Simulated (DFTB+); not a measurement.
Geometry relaxation of CH5Cl3GaN (part 3 of 4)

Continued. System: CH5Cl3GaN (Ga(NH2Me)Cl3). Method: GFN1-xTB, R-SCC, dispersion built in (DFTB+ 25.1). The geometry comes from this level: GFN2-xTB.

Geometry of the input (Å):
```
Ga -0.2398  -0.3916  -1.6881
N  -0.2445  -0.4130  0.5789
C  0.4323  0.7153  1.2267
H  0.1860  -1.2922  0.8675
H  -1.2219  -0.4490  0.8704
H  0.3879  0.6464  2.3166
H  1.4742  0.7329  0.9072
H  -0.0391  1.6430  0.9029
Cl 1.8378  -0.4048  -2.0164
Cl -1.2808  1.4097  -2.0019
Cl -1.2921  -2.1968  -1.9638
```

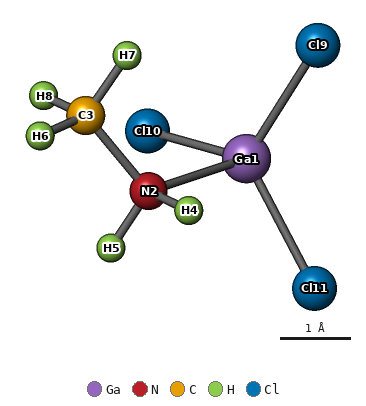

Fig. 1: The geometry at step 4 of the log (ball-and-stick view, seen at a tilt; atoms are numbered from 1 in the order of the input).

Output, continued:
```
total energy  -2.2312626E+01 H       energy change -4.3278864E-05 H
gradient norm  7.1335911E-03 H/a0    max. gradient  3.7706132E-03 H/a0
step length    5.7848974E-03 a0      max. step      3.0059136E-03 a0

--------------------------------------------------------------------------------

***  Geometry step: 32

 iSCC Total electronic   Diff electronic      SCC error
    1   -0.22423031E+02    0.00000000E+00    0.12346754E-02
    2   -0.22423031E+02   -0.32575756E-03    0.77739279E-03
    3   -0.22423032E+02   -0.57686400E-07    0.27810973E-03
    4   -0.22423032E+02   -0.28631142E-07    0.11129894E-04
    5   -0.22423032E+02   -0.20404798E-08    0.50950512E-05

Total Energy:                      -22.3126721383 H         -607.1587 eV
Extrapolated to 0K:                -22.3126721383 H         -607.1587 eV
Total Mermin free energy:          -22.3126721383 H         -607.1587 eV
Force related energy:              -22.3126721383 H         -607.1587 eV

total energy  -2.2312672E+01 H       energy change -4.6467184E-05 H
gradient norm  6.1142712E-03 H/a0    max. gradient  3.2226410E-03 H/a0
step length    7.1514579E-03 a0      max. step      3.7387859E-03 a0

--------------------------------------------------------------------------------

***  Geometry step: 33

 iSCC Total electronic   Diff electronic      SCC error
    1   -0.22423375E+02    0.00000000E+00    0.12866116E-02
    2   -0.22423375E+02   -0.34327584E-03    0.80472830E-03
    3   -0.22423375E+02   -0.67009271E-07    0.32910722E-03
    4   -0.22423375E+02   -0.32939095E-07    0.12700312E-04
    5   -0.22423375E+02   -0.30558169E-08    0.57434901E-05

Total Energy:                      -22.3127183302 H         -607.1600 eV
Extrapolated to 0K:                -22.3127183302 H         -607.1600 eV
Total Mermin free energy:          -22.3127183302 H         -607.1600 eV
Force related energy:              -22.3127183302 H         -607.1600 eV

total energy  -2.2312718E+01 H       energy change -4.6191885E-05 H
gradient norm  4.9330655E-03 H/a0    max. gradient  2.5522833E-03 H/a0
step length    8.6652098E-03 a0      max. step      4.5571646E-03 a0

--------------------------------------------------------------------------------

***  Geometry step: 34

 iSCC Total electronic   Diff electronic      SCC error
    1   -0.22423714E+02    0.00000000E+00    0.12268730E-02
    2   -0.22423715E+02   -0.33957784E-03    0.95585387E-03
    3   -0.22423715E+02   -0.67264565E-07    0.36464662E-03
    4   -0.22423715E+02   -0.32110307E-07    0.13852642E-04
    5   -0.22423715E+02   -0.45666404E-08    0.59812000E-05

Total Energy:                      -22.3127591391 H         -607.1611 eV
Extrapolated to 0K:                -22.3127591391 H         -607.1611 eV
Total Mermin free energy:          -22.3127591391 H         -607.1611 eV
Force related energy:              -22.3127591391 H         -607.1611 eV

total energy  -2.2312759E+01 H       energy change -4.0808895E-05 H
gradient norm  3.6503311E-03 H/a0    max. gradient  1.7529500E-03 H/a0
step length    1.0269485E-02 a0      max. step      5.4278017E-03 a0

--------------------------------------------------------------------------------

***  Geometry step: 35

 iSCC Total electronic   Diff electronic      SCC error
    1   -0.22424028E+02    0.00000000E+00    0.13905787E-02
    2   -0.22424028E+02   -0.31317904E-03    0.11304534E-02
    3   -0.22424028E+02   -0.52754302E-07    0.34839082E-03
    4   -0.22424028E+02   -0.22791717E-07    0.15603787E-04
    5   -0.22424028E+02   -0.66520052E-08    0.61463523E-05

Total Energy:                      -22.3127881998 H         -607.1619 eV
Extrapolated to 0K:                -22.3127881998 H         -607.1619 eV
Total Mermin free energy:          -22.3127881998 H         -607.1619 eV
Force related energy:              -22.3127881998 H         -607.1619 eV

total energy  -2.2312788E+01 H       energy change -2.9060670E-05 H
gradient norm  2.6111977E-03 H/a0    max. gradient  1.5418895E-03 H/a0
step length    1.1835499E-02 a0      max. step      6.2695249E-03 a0

--------------------------------------------------------------------------------

***  Geometry step: 36

 iSCC Total electronic   Diff electronic      SCC error
    1   -0.22424304E+02    0.00000000E+00    0.15576368E-02
    2   -0.22424304E+02   -0.27654162E-03    0.12604170E-02
    3   -0.22424304E+02   -0.23621922E-07    0.24272815E-03
    4   -0.22424304E+02   -0.68884987E-08    0.13724512E-04
    5   -0.22424304E+02   -0.68409136E-08    0.50245749E-05

Total Energy:                      -22.3128003359 H         -607.1622 eV
Extrapolated to 0K:                -22.3128003359 H         -607.1622 eV
Total Mermin free energy:          -22.3128003359 H         -607.1622 eV
Force related energy:              -22.3128003359 H         -607.1622 eV

total energy  -2.2312800E+01 H       energy change -1.2136099E-05 H
gradient norm  2.7083412E-03 H/a0    max. gradient  1.9146121E-03 H/a0
step length    1.3003077E-02 a0      max. step      6.8392371E-03 a0

--------------------------------------------------------------------------------

***  Geometry step: 37

 iSCC Total electronic   Diff electronic      SCC error
    1   -0.22424565E+02    0.00000000E+00    0.15497846E-02
    2   -0.22424565E+02   -0.26056138E-03    0.12469805E-02
    3   -0.22424565E+02   -0.22975506E-08    0.78892769E-04
    4   -0.22424565E+02   -0.44104098E-09    0.10292065E-04
    5   -0.22424565E+02   -0.10763230E-08    0.28778334E-05

Total Energy:                      -22.3127968695 H         -607.1621 eV
Extrapolated to 0K:                -22.3127968695 H         -607.1621 eV
Total Mermin free energy:          -22.3127968695 H         -607.1621 eV
Force related energy:              -22.3127968695 H         -607.1621 eV

total energy  -2.2312797E+01 H       energy change  3.4663490E-06 H
gradient norm  3.7479913E-03 H/a0    max. gradient  2.1644021E-03 H/a0
step length    1.3170701E-02 a0      max. step      6.7028042E-03 a0

--------------------------------------------------------------------------------

***  Geometry step: 38

 iSCC Total electronic   Diff electronic      SCC error
    1   -0.22424566E+02    0.00000000E+00    0.37302762E-04
    2   -0.22424566E+02   -0.80998178E-06    0.20208167E-04
    3   -0.22424566E+02   -0.15638335E-09    0.81230271E-05

Total Energy:                      -22.3127978932 H         -607.1621 eV
Extrapolated to 0K:                -22.3127978932 H         -607.1621 eV
Total Mermin free energy:          -22.3127978932 H         -607.1621 eV
Force related energy:              -22.3127978932 H         -607.1621 eV

total energy  -2.2312798E+01 H       energy change -1.0237095E-06 H
gradient norm  3.6985556E-03 H/a0    max. gradient  2.1458553E-03 H/a0
step length    2.7498743E-04 a0      max. step      1.5880063E-04 a0

--------------------------------------------------------------------------------

***  Geometry step: 39

 iSCC Total electronic   Diff electronic      SCC error
    1   -0.22424567E+02    0.00000000E+00    0.76739171E-04
    2   -0.22424567E+02   -0.12534085E-05    0.42067999E-04
    3   -0.22424567E+02   -0.61739769E-09    0.19458380E-04
    4   -0.22424567E+02   -0.36310155E-09    0.23124631E-05

Total Energy:                      -22.3127998868 H         -607.1622 eV
Extrapolated to 0K:                -22.3127998868 H         -607.1622 eV
Total Mermin free energy:          -22.3127998868 H         -607.1622 eV
Force related energy:              -22.3127998868 H         -607.1622 eV

total energy  -2.2312800E+01 H       energy change -1.9935167E-06 H
gradient norm  3.6008048E-03 H/a0    max. gradient  2.1081058E-03 H/a0
step length    5.4633944E-04 a0      max. step      3.1631486E-04 a0

--------------------------------------------------------------------------------

***  Geometry step: 40

 iSCC Total electronic   Diff electronic      SCC error
    1   -0.22424568E+02    0.00000000E+00    0.12294628E-03
    2   -0.22424568E+02   -0.90584208E-06    0.68442858E-04
    3   -0.22424568E+02   -0.13449721E-08    0.25905476E-04
    4   -0.22424568E+02   -0.75179685E-09    0.26953458E-05

Total Energy:                      -22.3128027469 H         -607.1623 eV
Extrapolated to 0K:                -22.3128027469 H         -607.1623 eV
Total Mermin free energy:          -22.3128027469 H         -607.1623 eV
Force related energy:              -22.3128027469 H         -607.1623 eV

total energy  -2.2312803E+01 H       energy change -2.8601061E-06 H
gradient norm  3.4614626E-03 H/a0    max. gradient  2.0526039E-03 H/a0
step length    8.1045405E-04 a0      max. step      4.7133924E-04 a0

--------------------------------------------------------------------------------

***  Geometry step: 41

 iSCC Total electronic   Diff electronic      SCC error
    1   -0.22424567E+02    0.00000000E+00    0.16755722E-03
    2   -0.22424567E+02    0.60457040E-06    0.93897314E-04
    3   -0.22424567E+02   -0.24010163E-08    0.33673655E-04
    4   -0.22424567E+02   -0.13369323E-08    0.35204896E-05

Total Energy:                      -22.3128063310 H         -607.1624 eV
Extrapolated to 0K:                -22.3128063310 H         -607.1624 eV
Total Mermin free energy:          -22.3128063310 H         -607.1624 eV
Force related energy:              -22.3128063310 H         -607.1624 eV

total energy  -2.2312806E+01 H       energy change -3.5841213E-06 H
gradient norm  3.2865384E-03 H/a0    max. gradient  1.9793778E-03 H/a0
step length    1.0641238E-03 a0      max. step      6.2286231E-04 a0

--------------------------------------------------------------------------------

***  Geometry step: 42

 iSCC Total electronic   Diff electronic      SCC error
    1   -0.22424564E+02    0.00000000E+00    0.21562974E-03
    2   -0.22424564E+02    0.36066551E-05    0.12186151E-03
    3   -0.22424564E+02   -0.37729819E-08    0.40914132E-04
    4   -0.22424564E+02   -0.20899407E-08    0.42758432E-05

Total Energy:                      -22.3128104695 H         -607.1625 eV
Extrapolated to 0K:                -22.3128104695 H         -607.1625 eV
Total Mermin free energy:          -22.3128104695 H         -607.1625 eV
Force related energy:              -22.3128104695 H         -607.1625 eV

total energy  -2.2312810E+01 H       energy change -4.1385123E-06 H
gradient norm  3.0839211E-03 H/a0    max. gradient  1.8890917E-03 H/a0
step length    1.3044333E-03 a0      max. step      7.6989041E-04 a0

--------------------------------------------------------------------------------

***  Geometry step: 43

 iSCC Total electronic   Diff electronic      SCC error
    1   -0.22424555E+02    0.00000000E+00    0.26727347E-03
    2   -0.22424555E+02    0.83132489E-05    0.15243668E-03
    3   -0.22424555E+02   -0.54693317E-08    0.47258751E-04
    4   -0.22424555E+02   -0.30125342E-08    0.49703198E-05

Total Energy:                      -22.3128149795 H         -607.1626 eV
Extrapolated to 0K:                -22.3128149795 H         -607.1626 eV
Total Mermin free energy:          -22.3128149795 H         -607.1626 eV
Force related energy:              -22.3128149795 H         -607.1626 eV

total energy  -2.2312815E+01 H       energy change -4.5099584E-06 H
gradient norm  2.8615889E-03 H/a0    max. gradient  1.7825808E-03 H/a0
step length    1.5288649E-03 a0      max. step      9.1140725E-04 a0

--------------------------------------------------------------------------------

***  Geometry step: 44

 iSCC Total electronic   Diff electronic      SCC error
    1   -0.22424539E+02    0.00000000E+00    0.35946934E-03
    2   -0.22424539E+02    0.16703672E-04    0.20693213E-03
    3   -0.22424539E+02   -0.93256105E-08    0.58189250E-04
    4   -0.22424539E+02   -0.51097580E-08    0.62835989E-05

Total Energy:                      -22.3128201817 H         -607.1627 eV
Extrapolated to 0K:                -22.3128201817 H         -607.1627 eV
Total Mermin free energy:          -22.3128201817 H         -607.1627 eV
Force related energy:              -22.3128201817 H         -607.1627 eV

total energy  -2.2312820E+01 H       energy change -5.2022343E-06 H
gradient norm  2.6010329E-03 H/a0    max. gradient  1.6470190E-03 H/a0
step length    1.9317504E-03 a0      max. step      1.1653070E-03 a0

--------------------------------------------------------------------------------

***  Geometry step: 45

 iSCC Total electronic   Diff electronic      SCC error
    1   -0.22424509E+02    0.00000000E+00    0.47677748E-03
    2   -0.22424509E+02    0.29529269E-04    0.27716575E-03
    3   -0.22424509E+02   -0.15371214E-07    0.69818254E-04
    4   -0.22424509E+02   -0.83701579E-08    0.77215691E-05

Total Energy:                      -22.3128259115 H         -607.1629 eV
Extrapolated to 0K:                -22.3128259115 H         -607.1629 eV
Total Mermin free energy:          -22.3128259115 H         -607.1629 eV
Force related energy:              -22.3128259115 H         -607.1629 eV

total energy  -2.2312826E+01 H       energy change -5.7298215E-06 H
gradient norm  2.3048539E-03 H/a0    max. gradient  1.4778334E-03 H/a0
step length    2.3957909E-03 a0      max. step      1.4650669E-03 a0

--------------------------------------------------------------------------------

***  Geometry step: 46

 iSCC Total electronic   Diff electronic      SCC error
    1   -0.22424462E+02    0.00000000E+00    0.62023651E-03
    2   -0.22424462E+02    0.47360419E-04    0.36393546E-03
    3   -0.22424462E+02   -0.24418664E-07    0.80944113E-04
    4   -0.22424462E+02   -0.13216830E-07    0.93012679E-05

Total Energy:                      -22.3128318837 H         -607.1630 eV
Extrapolated to 0K:                -22.3128318837 H         -607.1630 eV
Total Mermin free energy:          -22.3128318837 H         -607.1630 eV
Force related energy:              -22.3128318837 H         -607.1630 eV

total energy  -2.2312832E+01 H       energy change -5.9721363E-06 H
gradient norm  1.9803431E-03 H/a0    max. gradient  1.2710069E-03 H/a0
step length    2.9175385E-03 a0      max. step      1.8113222E-03 a0

--------------------------------------------------------------------------------

***  Geometry step: 47

 iSCC Total electronic   Diff electronic      SCC error
    1   -0.22424393E+02    0.00000000E+00    0.78368976E-03
    2   -0.22424393E+02    0.69075629E-04    0.46355452E-03
    3   -0.22424393E+02   -0.36882771E-07    0.89855823E-04
    4   -0.22424393E+02   -0.19859446E-07    0.10990656E-04
    5   -0.22424393E+02   -0.38513903E-09    0.40201084E-05

Total Energy:                      -22.3128376831 H         -607.1632 eV
Extrapolated to 0K:                -22.3128376831 H         -607.1632 eV
Total Mermin free energy:          -22.3128376831 H         -607.1632 eV
Force related energy:              -22.3128376831 H         -607.1632 eV

total energy  -2.2312838E+01 H       energy change -5.7994979E-06 H
gradient norm  1.6525952E-03 H/a0    max. gradient  1.0253093E-03 H/a0
step length    3.4855452E-03 a0      max. step      2.1988810E-03 a0

--------------------------------------------------------------------------------

***  Geometry step: 48

 iSCC Total electronic   Diff electronic      SCC error
    1   -0.22424304E+02    0.00000000E+00    0.94047179E-03
    2   -0.22424304E+02    0.89421890E-04    0.55827447E-03
    3   -0.22424304E+02   -0.52610396E-07    0.91817853E-04
    4   -0.22424304E+02   -0.28384509E-07    0.13202840E-04
    5   -0.22424304E+02   -0.53569948E-09    0.43722451E-05

Total Energy:                      -22.3128428073 H         -607.1633 eV
Extrapolated to 0K:                -22.3128428073 H         -607.1633 eV
Total Mermin free energy:          -22.3128428073 H         -607.1633 eV
Force related energy:              -22.3128428073 H         -607.1633 eV

total energy  -2.2312843E+01 H       energy change -5.1241525E-06 H
gradient norm  1.3940201E-03 H/a0    max. gradient  7.4090465E-04 H/a0
step length    4.0739059E-03 a0      max. step      2.6100438E-03 a0

Geometry converged

--------------------------------------------------------------------------------
--------------------------------------------------------------------------------
Pre-SCC initialisation                 +       0.24 ( 20.4%)       0.24 ( 16.8%)
SCC                                    +       0.48 ( 40.6%)       0.75 ( 51.9%)
Post-SCC processing                    +       0.45 ( 38.8%)       0.45 ( 31.2%)
--------------------------------------------------------------------------------
Missing                                +       0.00 (  0.2%)       0.00 (  0.1%)
Total                                  =       1.17 (100.0%)       1.45 (100.0%)
--------------------------------------------------------------------------------
```

Trajectory as extended XYZ (Å, eV, eV/Å), 49 frames, from step=0 to step=48:
```
11
Properties=species:S:1:pos:R:3 step=0 energy=-607.08638
Ga   -0.2398   -0.3916   -1.6881
N    -0.2445   -0.4130    0.5789
C     0.4323    0.7153    1.2267
H     0.1860   -1.2922    0.8675
H    -1.2219   -0.4490    0.8704
H     0.3879    0.6464    2.3166
H     1.4742    0.7329    0.9072
H    -0.0391    1.6430    0.9029
Cl    1.8378   -0.4048   -2.0164
Cl   -1.2808    1.4097   -2.0019
Cl   -1.2921   -2.1968   -1.9638
11
Properties=species:S:1:pos:R:3 step=1 energy=-607.08657
Ga   -0.2398   -0.3916   -1.6881
N    -0.2445   -0.4130    0.5788
C     0.4323    0.7153    1.2267
H     0.1859   -1.2922    0.8675
H    -1.2219   -0.4490    0.8704
H     0.3879    0.6464    2.3166
H     1.4742    0.7329    0.9072
H    -0.0391    1.6430    0.9029
Cl    1.8378   -0.4048   -2.0164
Cl   -1.2808    1.4098   -2.0019
Cl   -1.2921   -2.1969   -1.9638
11
Properties=species:S:1:pos:R:3 step=2 energy=-607.08694
Ga   -0.2398   -0.3916   -1.6879
N    -0.2445   -0.4130    0.5788
C     0.4323    0.7153    1.2267
H     0.1859   -1.2921    0.8675
H    -1.2218   -0.4489    0.8704
H     0.3879    0.6464    2.3166
H     1.4742    0.7329    0.9073
H    -0.0391    1.6430    0.9029
Cl    1.8380   -0.4048   -2.0165
Cl   -1.2809    1.4098   -2.0020
Cl   -1.2922   -2.1970   -1.9639
11
Properties=species:S:1:pos:R:3 step=3 energy=-607.08750
Ga   -0.2398   -0.3916   -1.6877
N    -0.2446   -0.4131    0.5786
C     0.4323    0.7152    1.2267
H     0.1859   -1.2920    0.8675
H    -1.2217   -0.4489    0.8705
H     0.3879    0.6464    2.3166
H     1.4742    0.7329    0.9073
H    -0.0391    1.6430    0.9029
Cl    1.8381   -0.4048   -2.0165
Cl   -1.2809    1.4100   -2.0020
Cl   -1.2922   -2.1971   -1.9639
11
Properties=species:S:1:pos:R:3 step=4 energy=-607.08823
Ga   -0.2398   -0.3916   -1.6874
N    -0.2447   -0.4132    0.5785
C     0.4323    0.7152    1.2267
H     0.1858   -1.2918    0.8676
H    -1.2215   -0.4489    0.8705
H     0.3878    0.6463    2.3166
H     1.4742    0.7329    0.9073
H    -0.0391    1.6430    0.9030
Cl    1.8383   -0.4048   -2.0166
Cl   -1.2810    1.4102   -2.0021
Cl   -1.2923   -2.1972   -1.9640
11
Properties=species:S:1:pos:R:3 step=5 energy=-607.08914
Ga   -0.2398   -0.3916   -1.6870
N    -0.2447   -0.4133    0.5783
C     0.4323    0.7152    1.2267
H     0.1858   -1.2917    0.8676
H    -1.2214   -0.4489    0.8705
H     0.3878    0.6463    2.3166
H     1.4742    0.7329    0.9073
H    -0.0392    1.6431    0.9030
Cl    1.8386   -0.4048   -2.0167
Cl   -1.2812    1.4104   -2.0022
Cl   -1.2925   -2.1975   -1.9641
11
Properties=species:S:1:pos:R:3 step=6 energy=-607.09021
Ga   -0.2399   -0.3916   -1.6866
N    -0.2448   -0.4135    0.5780
C     0.4323    0.7152    1.2266
H     0.1857   -1.2915    0.8676
H    -1.2212   -0.4488    0.8706
H     0.3878    0.6462    2.3167
H     1.4743    0.7328    0.9073
H    -0.0392    1.6431    0.9030
Cl    1.8389   -0.4048   -2.0168
Cl   -1.2813    1.4106   -2.0023
Cl   -1.2926   -2.1977   -1.9641
11
Properties=species:S:1:pos:R:3 step=7 energy=-607.09157
Ga   -0.2399   -0.3917   -1.6861
N    -0.2449   -0.4137    0.5777
C     0.4323    0.7152    1.2266
H     0.1856   -1.2912    0.8677
H    -1.2209   -0.4488    0.8707
H     0.3877    0.6462    2.3167
H     1.4743    0.7328    0.9073
H    -0.0392    1.6431    0.9030
Cl    1.8393   -0.4048   -2.0170
Cl   -1.2815    1.4110   -2.0025
Cl   -1.2928   -2.1980   -1.9643
11
Properties=species:S:1:pos:R:3 step=8 energy=-607.09328
Ga   -0.2399   -0.3917   -1.6853
N    -0.2451   -0.4139    0.5773
C     0.4323    0.7152    1.2265
H     0.1855   -1.2909    0.8678
H    -1.2206   -0.4487    0.8707
H     0.3877    0.6461    2.3167
H     1.4743    0.7328    0.9074
H    -0.0393    1.6431    0.9031
Cl    1.8398   -0.4048   -2.0171
Cl   -1.2818    1.4114   -2.0026
Cl   -1.2930   -2.1984   -1.9644
```

Time and hardware: the DFTB+ run behind this (11 atoms in its input) took 1.5 s (wall time) on one thread of AMD EPYC 7R43 (Zen 3). Command: `dftb+ > run.log`. The host was shared, so the time is rough.
